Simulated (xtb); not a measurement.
**Molecular dynamics, with input and output: CH8FNSi2 (part 2 of 2)**

CH8FNSi2, SMILES CN([SiH3])[SiH2]F; GFN2-xTB (xtb 6.7.1 later snapshot). The starting geometry was optimised with GFN2-xTB.

Geometry of the input (Å):
```
C  -1.0792  0.1577  1.0183
N  -0.1262  -0.1152  -0.0437
Si 1.2028  -1.1533  0.3818
Si -0.1924  0.9008  -1.4356
F  0.3456  2.3827  -1.0832
H  -2.0386  0.4627  0.6012
H  -0.7251  0.9568  1.6755
H  -1.2331  -0.7361  1.6223
H  0.6042  -2.3372  1.0068
H  2.1114  -0.5064  1.3373
H  1.8888  -1.4783  -0.8631
H  0.7096  0.3933  -2.4463
H  -1.5827  1.1114  -1.8063
```

What the program printed, continued:
```
 ---------------------------------------------------------------------------
     1   6      3.984 --     2      1.042     8      0.989     6      0.987
                             7      0.985
     2   7      3.321 --     4      1.057     1      1.042     3      1.019
     3  14      3.690 --     2      1.019    11      0.892    10      0.890
                             9      0.888
     4  14      3.899 --     5      1.072     2      1.057    12      0.885
                            13      0.881
     5   9      1.179 --     4      1.072
     6   1      0.999 --     1      0.987
     7   1      1.000 --     1      0.985
     8   1      0.999 --     1      0.989
     9   1      0.990 --     3      0.888
    10   1      0.991 --     3      0.890
    11   1      0.989 --     3      0.892
    12   1      0.993 --     4      0.885
    13   1      0.994 --     4      0.881
 ---------------------------------------------------------------------------

Topologies differ in total number of bonds
Writing topology from bond orders to xtbtopo.mol

molecular dipole:
                 x           y           z       tot (Debye)
 q only:       -0.079      -0.645      -0.058
   full:       -0.249      -0.501       0.103       1.445
molecular quadrupole (traceless):
                xx          xy          yy          xz          yz          zz
 q only:        1.692      -2.057      -4.289       0.949       0.887       2.598
  q+dip:        2.580      -0.916      -5.577       0.563       1.857       2.998
   full:        2.173      -2.043      -5.507       0.093       1.242       3.334

           -------------------------------------------------
          | TOTAL ENERGY              -17.448188287218 Eh   |
          | GRADIENT NORM               0.000024321852 Eh/α |
          | HOMO-LUMO GAP               4.845593477850 eV   |
           -------------------------------------------------
           -------------------------------------------------
          |               Molecular Dynamics                |
           -------------------------------------------------
 trajectories on xtb.trj or xtb.trj.<n>

 MD time /ps        :    0.20
 dt /fs             :    0.25
 SCC accuracy       :    2.00
 temperature /K     :  200.00
 max steps          :   800
 block length (av.) :  5000
 dumpstep(trj) /fs  :   20.00    80
 dumpstep(coords)/fs: 1000.00  4000
 H atoms mass (amu) :     1
 # deg. of freedom  :    39
 SHAKE off
         time (ps)    <Epot>      Ekin   <T>   T     Etot       error
      0    0.00      0.00000   0.0703    0.    0.   -17.37789    0.0000
    200    0.05    -17.33024   0.0252  553.  408.   -17.38320    0.0006
    400    0.10    -17.37278   0.0269  543.  435.   -17.38373    0.0012
    600    0.15    -17.38728   0.0304  544.  493.   -17.38277    0.0002
 average properties
 Epot               :  -17.394939973604068
 Epot (accurate SCC):  -17.416425499013581
 Ekin               :   3.4044896193554650E-002
 Etot               :  -17.360895077410511
 T                  :   551.30964476926886
 normal exit of md()

------------------------------------------------------------------------
------------------------------------------------------------------------
 total:
 *  cpu-time:     0 d,  0 h,  0 min,  4.483 sec
 * ratio c/w:     1.000 speedup
 SCF:
 *  cpu-time:     0 d,  0 h,  0 min,  0.008 sec
 * ratio c/w:     1.000 speedup
 MD:
 *  cpu-time:     0 d,  0 h,  0 min,  4.468 sec
 * ratio c/w:     1.000 speedup
```

Standard error:
```
normal termination of xtb
```

Trajectory as extended XYZ (Å, eV, eV/Å), 10 frames, from step=0 to step=9:
```
13
Properties=species:S:1:pos:R:3 step=0 time_fs=0.0 energy=-474.78939
C    -1.0792    0.1577    1.0183
N    -0.1262   -0.1152   -0.0437
Si    1.2028   -1.1533    0.3818
Si   -0.1924    0.9008   -1.4356
F     0.3456    2.3827   -1.0832
H    -2.0386    0.4627    0.6012
H    -0.7250    0.9568    1.6755
H    -1.2331   -0.7361    1.6223
H     0.6042   -2.3372    1.0068
H     2.1114   -0.5064    1.3373
H     1.8888   -1.4783   -0.8631
H     0.7096    0.3932   -2.4463
H    -1.5826    1.1115   -1.8062
13
Properties=species:S:1:pos:R:3 step=1 time_fs=20.0 energy=-474.04355
C    -1.0739    0.0022    1.0719
N    -0.1520   -0.1037   -0.0798
Si    1.1983   -1.0959    0.4077
Si   -0.2330    0.9244   -1.4933
F     0.4395    2.3686   -1.0627
H    -1.9462    0.3496    0.6395
H    -0.5720    0.6214    1.7104
H    -1.3319   -0.8844    1.6143
H     0.6363   -2.0827    1.3682
H     2.0532   -0.2157    1.2964
H     1.7982   -1.6557   -0.7938
H     0.3250   -0.0340   -2.4988
H    -1.4766    1.5217   -1.8952
13
Properties=species:S:1:pos:R:3 step=2 time_fs=40.0 energy=-473.97031
C    -1.1325    0.0337    1.0177
N    -0.2255   -0.1426   -0.0980
Si    1.2321   -1.0311    0.4274
Si   -0.2848    0.9464   -1.4629
F     0.5581    2.2563   -1.0895
H    -2.1051    0.3782    0.7098
H    -0.5998    0.3483    1.9548
H    -1.4008   -1.0381    1.2699
H     1.0343   -2.1959    1.3124
H     2.1776   -0.1557    1.1737
H     1.5303   -1.6537   -0.9215
H     0.6172    0.6621   -2.5364
H    -1.7803    1.1396   -1.5142
13
Properties=species:S:1:pos:R:3 step=3 time_fs=60.0 energy=-473.89331
C    -1.2421    0.0043    0.9550
N    -0.1923   -0.2040   -0.0222
Si    1.2594   -0.9692    0.3566
Si   -0.3112    0.9169   -1.3910
F     0.6485    2.2234   -1.0805
H    -2.1288    0.6224    0.4590
H    -0.7390    0.3101    1.9666
H    -1.7813   -0.9376    1.2778
H     0.6875   -1.8039    1.4007
H     2.2161   -0.0708    0.9900
H     1.9518   -1.3557   -0.8868
H     0.0216    0.2750   -2.6800
H    -1.6462    1.3727   -1.5890
13
Properties=species:S:1:pos:R:3 step=4 time_fs=80.0 energy=-473.96558
C    -1.3438   -0.0453    0.9476
N    -0.2849   -0.1104   -0.0502
Si    1.3180   -0.9078    0.3341
Si   -0.3175    0.9152   -1.3510
F     0.6969    2.1204   -1.1027
H    -2.2096    0.6231    0.5499
H    -0.8911    0.2500    1.9221
H    -1.8303   -0.9685    1.2447
H     1.1211   -2.1680    1.1237
H     2.1509    0.0194    1.1358
H     1.6884   -1.6135   -0.8720
H     0.1817    0.0336   -2.4449
H    -1.5003    1.8028   -1.3107
13
Properties=species:S:1:pos:R:3 step=5 time_fs=100.0 energy=-473.76715
C    -1.3570   -0.1488    1.0407
N    -0.2566   -0.1370    0.0449
Si    1.2504   -0.8728    0.3299
Si   -0.3435    0.9468   -1.3810
F     0.8414    2.0757   -1.1408
H    -2.1100    0.3877    0.6083
H    -1.2107    0.1255    2.0100
H    -1.7308   -1.1711    1.1173
H     1.0690   -1.9225    1.3078
H     2.2753    0.1135    0.8979
H     1.7553   -0.8527   -1.0845
H     0.1035    0.6753   -2.7038
H    -1.7982    1.2163   -1.5684
13
Properties=species:S:1:pos:R:3 step=6 time_fs=120.0 energy=-474.01196
C    -1.3335   -0.2868    0.9859
N    -0.3048   -0.0088    0.0022
Si    1.2453   -0.7933    0.3271
Si   -0.3432    0.9692   -1.3516
F     0.8597    1.9968   -1.1671
H    -2.2298    0.2114    0.9232
H    -0.8793    0.1219    1.9182
H    -1.3923   -1.3594    1.1035
H     0.7789   -2.0483    0.9338
H     2.0200   -0.0649    1.2857
H     1.7932   -1.5913   -0.8067
H     0.0157    0.0871   -2.4925
H    -1.5705    1.7158   -1.2741
13
Properties=species:S:1:pos:R:3 step=7 time_fs=140.0 energy=-473.84678
C    -1.2987   -0.3940    0.9877
N    -0.2417   -0.0140    0.0523
Si    1.2293   -0.8368    0.3705
Si   -0.4150    1.0267   -1.3604
F     0.9272    1.9624   -1.2228
H    -2.2489    0.2420    0.6222
H    -1.0979    0.1616    1.9729
H    -1.4371   -1.4826    1.0347
H     0.9021   -2.0301    1.2030
H     2.0116    0.1373    1.1684
H     2.0099   -0.7018   -0.8156
H    -0.3402    0.2276   -2.5939
H    -1.3798    2.1405   -1.6333
13
Properties=species:S:1:pos:R:3 step=8 time_fs=160.0 energy=-473.54203
C    -1.3904   -0.3533    0.9276
N    -0.3023   -0.0232   -0.0009
Si    1.3255   -0.8139    0.4345
Si   -0.4399    1.0917   -1.3149
F     0.9561    1.8772   -1.3203
H    -2.3886    0.2029    0.4831
H    -1.3349    0.0902    1.9503
H    -1.4316   -1.4093    0.7539
H     1.3214   -2.2958    0.6888
H     1.8563   -0.1793    1.6753
H     1.8568   -1.0909   -0.9434
H    -0.3657    0.5348   -2.6223
H    -1.6980    1.6308   -0.7865
13
Properties=species:S:1:pos:R:3 step=9 time_fs=180.0 energy=-473.88505
C    -1.4131   -0.3608    0.7622
N    -0.1893   -0.0992    0.0239
Si    1.3006   -0.7984    0.4249
Si   -0.4629    1.0746   -1.1892
F     0.9561    1.8420   -1.4129
H    -2.2189    0.2080    0.4412
H    -1.2050    0.1206    1.6900
H    -1.6464   -1.4466    0.7787
H     0.7440   -2.0660    0.8090
H     1.8870   -0.1474    1.6168
H     2.3639   -0.2256   -0.4485
H    -0.8807    0.6228   -2.5825
H    -1.1908    2.2841   -0.9694
```

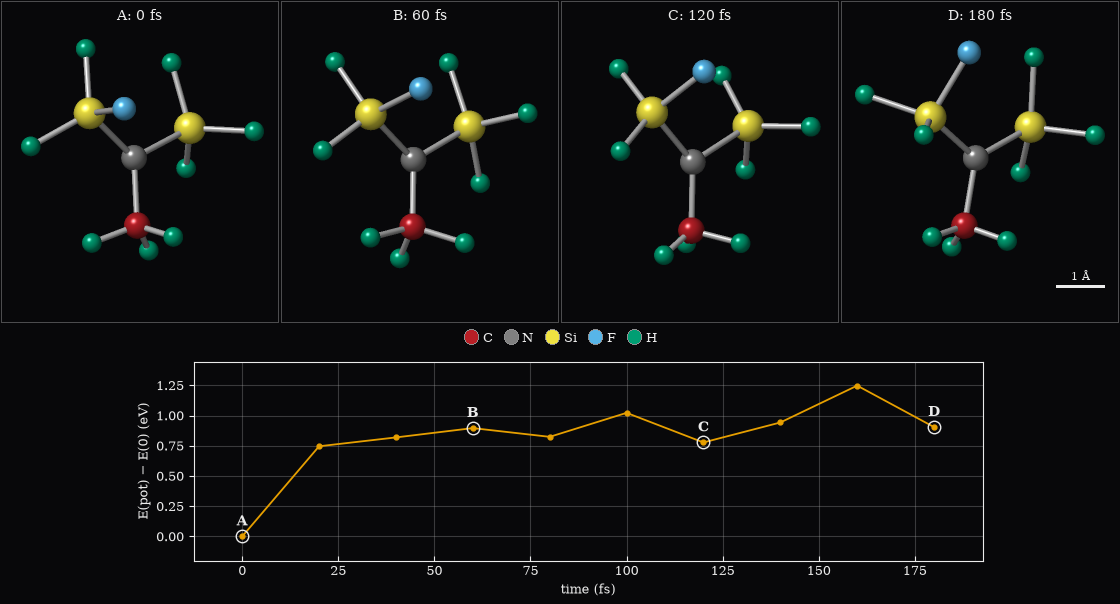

Frames of the molecular dynamics (ball-and-stick, seen at a tilt) above the curves, on which the letters mark them. The trajectory kept here has 10 frames over 180 fs. The potential energy ends 0.904 eV above its first value. After an unweighted best fit of the last frame on the first, the root-mean-square displacement is 0.83 Å, and H12 has moved furthest (1.64 Å).

Key numbers:

| quantity | value |
| --- | --- |
| outcome | finished |
| trajectory | 10 frames kept, 180 fs |
| electrons treated | 32 |
| potential energy (first step) | −17.448188 hartree |
| dispersion energy (first step) | −0.009070 hartree |
| basis functions (first step) | 40 |
| hardware | 1 thread of Arm Neoverse V1, 24 GiB of memory available, shared host |
| wall time | 4.5 s |
| peak memory | 0.075 GiB |

Notes:

Settings noted for this run: method = gfn2-xtb; task = md; geo = {"prev": "A"}; x = {"md_temperature": 200, "md_time": 0.2, "time_step": 0.25, "md_dump": 20, "hydrogen_mass": 1, "shake": 0, "nvt": "false"}. So short a trajectory is not equilibrated.
